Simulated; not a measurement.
# Quasiparticle gap of Ge2H (hydrogen-terminated (111) film, 4 layers), part 2 of 2

Aim: the quasiparticle gap of Ge2H (hydrogen-terminated (111) film, 4 layers), starting from PBEsol.

PBEsol, then G0W0 on it, plane waves, PAW. Known limits of the many-body steps: finite bands, screening cutoff and k mesh; no spin-orbit coupling in G0W0.

So far. Step 3 (Bands along the symmetry lines): Over mesh and path the gap is 0.711 eV, direct, at k = Γ. The program's warnings for this run: xc potential rough in thin density.

## (4) One-shot GW

G0W0 replaces the xc potential by a self-energy built once from the orbitals of the start. Levels are corrected in the window of bands that the input names, at points of the mesh.

This step: G0W0 on PBEsol, plane waves, PAW; PAW set soft_1.

input.yaml reads:

```yaml
crystal:
  lattice:
    - [4.000810168, 0.0, 0.0]
    - [-2.000405084, 3.4648032412, 0.0]
    - [0.0, 0.0, 37.4]
  atoms:
    - { symbol: Ge, position: [0.3333333333, 0.6666666667, 0.4465588869] }
    - { symbol: Ge, position: [0.0, 0.0, 0.4674390571] }
    - { symbol: Ge, position: [0.0, 0.0, 0.5325609429] }
    - { symbol: Ge, position: [0.6666666667, 0.3333333333, 0.5534411131] }
    - { symbol: H, position: [0.3333333333, 0.6666666667, 0.405070777] }
    - { symbol: H, position: [0.6666666667, 0.3333333333, 0.594929223] }
  periodic: [true, true, false]
kpoints:
  mp_grid: { grid: [6, 6, 1] }
hamiltonian:
  xc: pbesol
  pseudopotentials: { kind: paw, paw: { folder: soft_1 }, xc_functional: pbe }
scf:
  occupations: { method: fixed }
  convergence: { dr2_threshold: 1.0e-10 }
gw:
  n_empty_bands: 764
  ecut_chi: 75.0
  qp_bands: [v2, c2]
  qp_kpoints: band_edges
  screening: { model: contour_deformation }
```

On the command line:

```console
$ dft run input.yaml --threads 3 --pin off --max-ram 92160MiB --backend cuda --events-out ev --progress --plain --runs-dir out --devices 1 --max-vram 13GiB
```

Numbers of over 12 decimals in the logs are rounded to 6 here.

The log of the run:

```text
GPUs: using 1 of 1 available (devices: 1).
[...]
GPU FFT provider: cuFFT
GPU libraries: cuBLAS 13.8.2, cuFFT 12.4.0, cuSOLVER 12.3.4
Crystal: 6 atoms, lattice volume = 518.440 Å³
Basis set: ecut = 420 eV, 10229 PW (Γ)
Bands: 35, of which v1, the nominal top of the filled ones, is band 29 counted from 1 (28 counted from 0)
Symmetry: 12 space group operations
[...]
k-points: 7 of 36
[...]
GPU buffer pool allocated for 182250 grid points (all kernels)
[...]
SCF iter   1: F=—  HF=-17045.284914 eV  |F-HF|=—  |Δ(HF+E_count)|=         —  Δρ=2.21e-2  dr2=2.15e0  ethr=3.10e-3  ⟨swp⟩=6.1  Hψ=936  notcnv=0  defer=28
[...]
SCF iter  10: F=-17044.704455 eV  HF=-17044.704455 eV  |F-HF|=2.18e-11  |Δ(HF+E_count)|=   1.96e-9  Δρ=9.30e-8  dr2=4.44e-11  ethr=1.00e-12  ⟨swp⟩=16.6  Hψ=1613  notcnv=0
SCF 1 converged in 10 iterations: F = -17044.704455 eV  dr2 = 4.44e-11
[...]
the band table was solved once the SCF had ended and its energy, with any forces and stress, was formed, with the checks that follow a solve (1261 applications of the Hamiltonian). They found nothing against the state; the energy, forces and stress were not computed again (output.eigenvalues in the input reference)
[...]
G₀W₀ screening: q 1/7
[... further progress lines ...]
SCF converged after 10 iterations
Free energy (F): -17044.704455 eV
[...]
Internal energy: -17044.704455 eV  (E = F + TS)
E sigma→0 (E₀):  -17044.704455 eV
Fermi energy:    -4.542166 eV
[...]
--- Band table (eV; the first three rows and the last of 7) ---
  k-point 0: bands = [... 25 lower, -5.2811, -5.2811, -4.5422, -4.5422, -3.8312, -3.4838, -1.3398 (-1.3398°), -1.0521, ... 2 higher]
  k-point 1: bands = [... 25 lower, -6.6206, -6.1344, -5.8573, -5.0222, -2.4686, -2.4608, -1.2974 (-1.2974°), -0.7203 (-0.7203°), ... 2 higher]
  k-point 2: bands = [... 25 lower, -7.8786, -6.6174, -6.4705, -5.7406, -3.0475, -2.8085, -1.5373, -0.4944 (-0.4944°), ... 2 higher]
  k-point 6: bands = [... 25 lower, -8.6478, -7.6998, -7.6998, -6.7998, -1.4793, -1.4054, -1.4054, 1.0308, ... 2 higher]
  ° read free of the cell's end (the report's vacuum.weakly_bound_levels)
--- G₀W₀: contour deformation, 7 samples at zero and on the imaginary axis and 2 off it, 36 q-points, 764 empty bands' worth ---
  eigenvalues of the whole cell's RPA ε∞ on this k-mesh (on a slab, of 1 + 4πα/V) = 1.1773, 6.6979, 6.6979; static W/v taken at q = 0 is 0.364942
  bands read: the sum over 793 bands ends inside a degenerate multiplet in 1 slot, whose members it reads at an even weight; the widest, k=0: bands 793 to 794 (counted from 1) at 1/2 each
  gw.qp_kpoints: band_edges: 4 of 7 stored k-points solved, in 1 pass; an edge of the gap read off the rows below is read off those points alone
    valence top: of the k-points left out ik 4 came nearest to being solved in a further pass, in band 29 (counted from 1, as in the quasiparticle table): it holds the edge there only if its correction is more favourable than any solved in that band by at least 1.490 eV; those differ by 0.072 eV
    conduction bottom: of the k-points left out ik 5 came nearest to being solved in a further pass, in band 30 (counted from 1, as in the quasiparticle table): it holds the edge there only if its correction is more favourable than any solved in that band by at least 1.713 eV; those differ by 0.193 eV
  `?` marks the rows in doubt; gw_qp.tsv's column doubts and the gw_qp event give each row's grounds
    ik  band        ε_KS         Σx   Σc(E_QP)       V_xc       Z   E_QP_lin       E_QP  E_QP is
     0    28     -4.5422   -15.3405     0.7640   -14.2452  0.7160    -4.8805    -4.8736  root
     0    29     -4.5422   -15.3405     0.7640   -14.2452  0.7160    -4.8805    -4.8736  root
     0    30     -3.8312   -10.1990    -3.2792   -13.9511  0.7223    -3.3417    -3.3584  root
     0    31     -3.4838   -10.9075    -3.3862   -14.8837  0.7213    -2.8645    -2.8939  root
     1    28     -5.8573   -15.0745     1.2579   -13.4312  0.6979    -6.2577    -6.2427  root ?
     1    29     -5.0222   -15.1790     0.9133   -13.9144  0.7123    -5.3812    -5.3734  root
     1    30     -2.4686    -8.5083    -3.5836   -12.4573  0.7170    -2.0944    -2.1032  root
     1    31     -2.4608    -9.2841    -3.6432   -13.4137  0.7171    -1.9569    -1.9743  root
     2    28     -6.4705   -15.2572     1.7619   -12.9680  0.6983    -7.0192    -6.9978  root
     2    29     -5.7406   -15.1313     1.2296   -13.5129  0.7057    -6.1397    -6.1295  root
     2    30     -3.0475    -7.6814    -3.4752   -11.4466  0.7231    -2.7524    -2.7576  root
     2    31     -2.8085    -8.6893    -3.5666   -12.6806  0.7197    -2.3711    -2.3839  root
     3    28     -6.7357   -15.1359     1.8168   -12.7983  0.6959    -7.2775    -7.2565  root
     3    29     -6.0255   -15.1410     1.3611   -13.3769  0.7029    -6.4398    -6.4285  root
     3    30     -3.1638    -7.6666    -3.5146   -11.4611  0.7225    -2.8792    -2.8838  root
     3    31     -2.9949    -8.8446    -3.5078   -12.7727  0.7205    -2.5622    -2.5747  root
```

It took 61 s on 1 × NVIDIA H100 80GB HBM3 (shared by 6 runs) with 3 threads of AMD EPYC 7R13 (Zen 3), shared host; peak memory 3 GiB.

Numbers from this step:

| Property | Result |
| --- | --- |
| bands summed | 793 |
| plane waves in the screening matrix | 755 |
| q-points in the mesh | 36 |
| G0W0 gap over the corrected points | 1.515 eV |
| k of the valence top | 0, 0, 0 |
| k of the conduction bottom | 0, 0, 0 |
| starting gap on the mesh | 0.7109 eV |
| Z at the valence top | 0.7160 |
| Z at the conduction bottom | 0.7223 |
| least direct G0W0 gap over the corrected points | 1.515 eV |

Over 4 of 7 irreducible mesh points the G0W0 gap is 1.515 eV, direct, at k = Γ. The PBEsol gap of this run on the mesh is 0.711 eV. The two states that bound the G0W0 gap lie that far apart at the start, so the correction of the gap is 1.515 − 0.711 = +0.804 eV. The program marks 1 of the 16 corrected levels as in doubt (Σc rises), neither edge state among them.

Labels follow the order of the start: v1 is the top filled band, c1 the lowest empty one; levels that stay degenerate share a row, the window can cut a multiplet, doubted levels are not marked in this list, bands outside the window were not corrected, and the list may be a part of the corrected levels. The levels before and after the correction (eV, zero at the valence-band top of each column):

|  | conduction bottom | valence top |
| --- | --- | --- |
| Kohn-Sham | 0.71 | 0.00 |
| G0W0 | 1.52 | 0.00 |

|  | level | occupation | energy (eV) |
| --- | --- | --- | --- |
| Kohn-Sham | Γ v2-v1 | 2 | 0.000 |
| Kohn-Sham | Γ c1 | 0 | 0.711 |
| Kohn-Sham | Γ c2 | 0 | 1.058 |
| G0W0 | Γ v2-v1 | 2 | 0.000 |
| G0W0 | Γ c1 | 0 | 1.515 |
| G0W0 | Γ c2 | 0 | 1.980 |

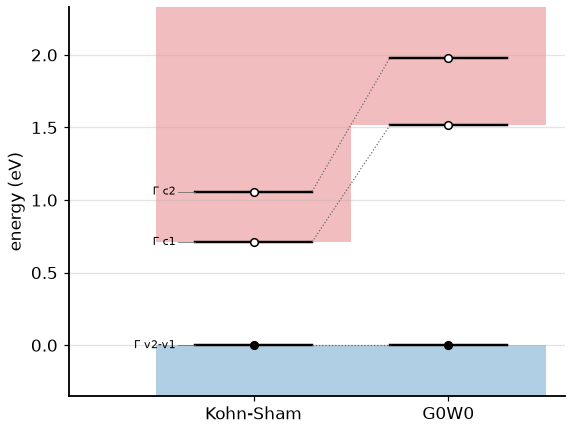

Levels before and after the correction. Shaded: valence and conduction bands. Filled marks are occupied levels, open marks empty ones.

The parts of the quasiparticle energy for the two states that bound the G0W0 gap, in eV on the run's own scale (QP = start + Σx + Σc − Vxc, with Σc at the quasiparticle energy):

| edge | k | band | start | Σx | Σc | Vxc | Z | QP |
| --- | --- | --- | --- | --- | --- | --- | --- | --- |
| valence top | Γ | 28 | −4.542 | −15.341 | 0.764 | −14.245 | 0.716 | −4.874 |
| conduction bottom | Γ | 30 | −3.831 | −10.199 | −3.279 | −13.951 | 0.722 | −3.358 |

## (5) Spin-orbit coupling

This run has two-component orbitals with spin-orbit coupling.

This step: DFT, PBEsol with spin-orbit coupling, plane waves, PAW; PAW set soft_1.

Changes to input.yaml since step 4:

```diff
@@ -15,13 +15,17 @@
   mp_grid: { grid: [6, 6, 1] }
+  band_path:
+    path: [[0.0, 0.0, 0.0], [0.5, 0.0, 0.0], [0.3333333333, 0.3333333333, 0.0]]
+    npoints: 1
 hamiltonian:
   xc: pbesol
-  pseudopotentials: { kind: paw, paw: { folder: soft_1 }, xc_functional: pbe }
+  pseudopotentials: { kind: paw_fr, paw: { folder: soft_1 }, xc_functional: pbe }
 scf:
-  occupations: { method: fixed }
-  convergence: { dr2_threshold: 1.0e-10 }
-gw:
-  n_empty_bands: 764
-  ecut_chi: 75.0
-  qp_bands: [v2, c2]
-  qp_kpoints: band_edges
-  screening: { model: contour_deformation }
+  occupations: { method: fermi_dirac, width: 0.02 }
+  n_extra_bands: 12
+magnetization:
+  noncollinear: true
+  spin_orbit: true
+output:
+  eigenvalues: true
+  forces: true
+  stress: true
```

The log of the run:

```text
[...]
GPUs: using 1 of 1 available (devices: 1).
[...]
non-collinear run that drives no moment, with spin-orbit: no starting moment large enough to seed its density (crystal.atoms[].spin), no starting occupations that ask for one, no magnetisation constraint and no magnetic field, so the semilocal B_xc is pinned to zero
[...]
GPU FFT provider: cuFFT
GPU libraries: cuBLAS 13.8.2, cuFFT 12.4.0, cuSOLVER 12.3.4
Crystal: 6 atoms, lattice volume = 518.440 Å³
Basis set: ecut = 420 eV, 10229 PW (Γ), exchange–correlation on 54×54×500 points (8 copies of the dense FFT grid, shifted against one another)
Bands: 70, of which v1, the nominal top of the filled ones, is band 58 counted from 1 (57 counted from 0)
Symmetry: 12 space group operations + 12 with time reversal
[...]
k-points: 7 of 36
Projection manifold: j_resolved (fully-relativistic pseudo-atomic orbitals)
[...]
GPU buffer pool allocated for 182250 grid points (all kernels)
[...]
SCF iter   1: F=—  HF=-17045.664415 eV  |F-HF|=—  |Δ(HF+E_count)|=         —  Δρ=2.22e-2  dr2=2.15e0  dr2_m=0.00e0 (ungated)  ethr=3.10e-3  |M|=0.00e0 ∫|m|=0.00e0 μB  |m|>n=0.0e0 m-floor=0.0e0 τ_xc=0.0e0  β_m=0.30  ⟨swp⟩=10.7  Hψ=1386  notcnv=0
[...]
spin=Noncollinear: Resta preconditioning applied to the charge; magnetization (m_x, m_y, m_z) channels mix plain (no charge-response kernel on spin).
[...]
site 0: m = (+0.0000, +0.0000, +0.0000) μB, |m| = 0.0000 μB  (R = 0.64 Å)
  site 1: m = (+0.0000, +0.0000, +0.0000) μB, |m| = 0.0000 μB  (R = 1.00 Å)
  site 2: m = (+0.0000, +0.0000, +0.0000) μB, |m| = 0.0000 μB  (R = 1.00 Å)
  site 3: m = (+0.0000, +0.0000, +0.0000) μB, |m| = 0.0000 μB  (R = 0.64 Å)
  site 4: m = (+0.0000, +0.0000, +0.0000) μB, |m| = 0.0000 μB  (R = 0.64 Å)
  site 5: m = (+0.0000, +0.0000, +0.0000) μB, |m| = 0.0000 μB  (R = 0.64 Å)
Free energy (F): -17045.080944 eV
[...]
Internal energy: -17045.080944 eV  (E = F + TS)
E sigma→0 (E₀):  -17045.080944 eV
Fermi energy:    -4.137365 eV
[...]
--- Forces (eV/Å), atoms counted from 1 ---
  atom   1  Ge     0.00000000    -0.00000000     0.00060360
  atom   2  Ge    -0.00000000     0.00000000     0.00842061
  atom   3  Ge     0.00000000    -0.00000000    -0.00842061
  atom   4  Ge     0.00000000     0.00000000    -0.00060360
  atom   5  H     -0.00000000     0.00000000    -0.00115844
  atom   6  H     -0.00000000    -0.00000000     0.00115844
  max |Σ_I F_I| component: 1.73e-18 eV/Å
--- 2D stress c σ (N/m, compression-positive) ---
        0.178846       0.000000       0.000000
        0.000000       0.178846       0.000000
        0.000000       0.000000       0.000000
  P = ½ c Tr σ = 0.1788 N/m
--- Band table (eV; the first three rows and the last of 7) ---
  k-point 0: bands = [... 54 lower, -4.6359, -4.6359, -4.4448, -4.4448, -3.8299, -3.8299, -3.4823, -3.4823, ... 8 higher]
  k-point 1: bands = [... 54 lower, -5.8550, -5.8550, -5.0191, -5.0191, -2.4687, -2.4687, -2.4611, -2.4611, ... 8 higher]
  k-point 2: bands = [... 54 lower, -6.4761, -6.4761, -5.7354, -5.7354, -3.0462, -3.0462, -2.8077, -2.8077, ... 8 higher]
  k-point 6: bands = [... 54 lower, -7.6938, -7.6938, -6.7993, -6.7993, -1.4829, -1.4829, -1.4044, -1.4044, ... 8 higher]
  ° read free of the cell's end (the report's vacuum.weakly_bound_levels)
[key lines of the parts left out:]
SCF converged after 9 iterations
Magnetization: |M| = 0.0000 μB,  M = (+0.0000, +0.0000, +0.0000) μB
```

Wall time 12 s (1 × NVIDIA H100 80GB HBM3 (shared by 6 runs) with 3 threads); peak memory 1.1 GiB; 11 s of CPU time.

This step gave:

- gap: 0.6148 eV
- valence top at: Γ
- conduction bottom at: Γ
- least direct gap: 0.6148 eV
- cell height: 37.40 Å
- thickness between outer atoms: 7.101 Å
- ionisation potential (top face): 4.445 eV
- electron affinity (top face): 3.830 eV

Over mesh and listed points the gap is 0.615 eV, direct, at k = Γ. PBEsol+SOC against PBEsol: 0.615 − 0.711 = −0.096 eV, with the same mesh, set of files (read in its fully relativistic form for the spin-orbit run) and cutoff, and both edges at the same k points. The spin-orbit run sees mesh and listed points alone, so its gap is an upper bound: the coupling can move an edge off these points, and the change over the zone, its sign included where it is small, is not known.

## (6) The runs together

Each gap is the least one over the points named; times are wall times on shared hosts, not benchmarks. A G0W0 time includes the run's own self-consistent start. Runs with listed points see these and the mesh alone, so an edge that moves elsewhere is missed. Rows marked * are further runs, not shown as steps, whose inputs differ from the G0W0 step on the same start in the columns given; solver thresholds can differ too.

| level | mesh | files, cutoff | bands summed, screening | points | gap (eV) | valence top | conduction bottom | least direct gap (eV) | time |
| --- | --- | --- | --- | --- | --- | --- | --- | --- | --- |
| PBEsol | 6×6×1 | soft_1 PAW, 420 eV | - | mesh and path | 0.711 | Γ | Γ | 0.711 | 18 s |
| PBEsol+SOC | 6×6×1 | soft_1 PAW, 420 eV | - | mesh and listed points | 0.615 | Γ | Γ | 0.615 | 12 s |
| G0W0@PBEsol* | 6×6×1 | soft_1 PAW, 420 eV | 338, 41 eV | 4 of 7 irreducible mesh points | 1.404 | Γ | Γ | 1.404 | 25 s |
| G0W0@PBEsol | 6×6×1 | soft_1 PAW, 420 eV | 793, 75 eV | 4 of 7 irreducible mesh points | 1.515 | Γ | Γ | 1.515 | 61 s |

## (7) Outcome

| Item | Value |
| --- | --- |
| PBEsol gap over mesh and path | 0.711 eV, direct, at k = Γ |
| G0W0@PBEsol gap over 4 of 7 irreducible mesh points | 1.515 eV, direct, at k = Γ |
| PBEsol+SOC gap over mesh and listed points | 0.615 eV |
| GW settings | 6×6×1 mesh, 764 empty bands, screening to 75 eV, PAW set soft_1 files |
| known limits | finite bands, screening cutoff and k mesh; no spin-orbit coupling in G0W0 |

In words: Over 4 of 7 irreducible mesh points the G0W0 gap is 1.515 eV, direct, at k = Γ. The PBEsol gap of this run on the mesh is 0.711 eV. The two states that bound the G0W0 gap lie that far apart at the start, so the correction of the gap is 1.515 − 0.711 = +0.804 eV. The valence state moves by −4.874 − (−4.542) = −0.332 eV and the conduction state by −3.358 − (−3.831) = +0.473 eV, on the run's own scale; with 338 bands the edge states move by −0.002 and +0.691 eV, so the split between the edges depends on the bands and cutoff. Both edges that PBEsol shows over mesh and path lie at k points where levels were corrected. Levels at other points were not corrected, so a lower G0W0 gap elsewhere in the zone is not ruled out. From 338 bands and 41 eV to 793 bands and 75 eV the gap moves by 1.515 − 1.404 = +0.111 eV; bands and screening cutoff rise together, so their parts are not told apart. Two runs can't test a law of convergence, so the limit is not known. PBEsol+SOC against PBEsol: 0.615 − 0.711 = −0.096 eV, with the same mesh, set of files (read in its fully relativistic form for the spin-orbit run) and cutoff, and both edges at the same k points. The spin-orbit run sees mesh and listed points alone, so its gap is an upper bound: the coupling can move an edge off these points, and the change over the zone, its sign included where it is small, is not known. What spin-orbit coupling does to the G0W0 levels was not computed, so no sum with the G0W0 gap is formed. For the G0W0 step: the program marks 1 of the 16 corrected levels as in doubt (Σc rises), neither edge state among them. The G0W0 runs are scalar-relativistic. No pair of G0W0 runs that differ in the mesh alone is shown (6×6×1 is a supercell whose nearest images lie 24 Å apart), so the error from the mesh is not known here. G0W0 is shown with one set of atomic data (soft_1 PAW), so the error from the files is not known here.

[Paths, hosts, dates, memory and timing lines, banners, echoed tables and standing remarks are left out of the program output.]

[Logs are printed without paths, hosts, clocks, repeated set-up lines and the standing remarks that a program may print on its own settings, such as how far it seeks lower states.]

[Runs of the session that timed out or met a known fault of the program may be left out.]

[Cells called generated may have been cut or substituted from an entry of the Crystallography Open Database or the Materials Project.]

[Hosts, paths, dates, database ids (printed as entryN), source tags and the programs' standing remarks are cut or masked in the printed files.]
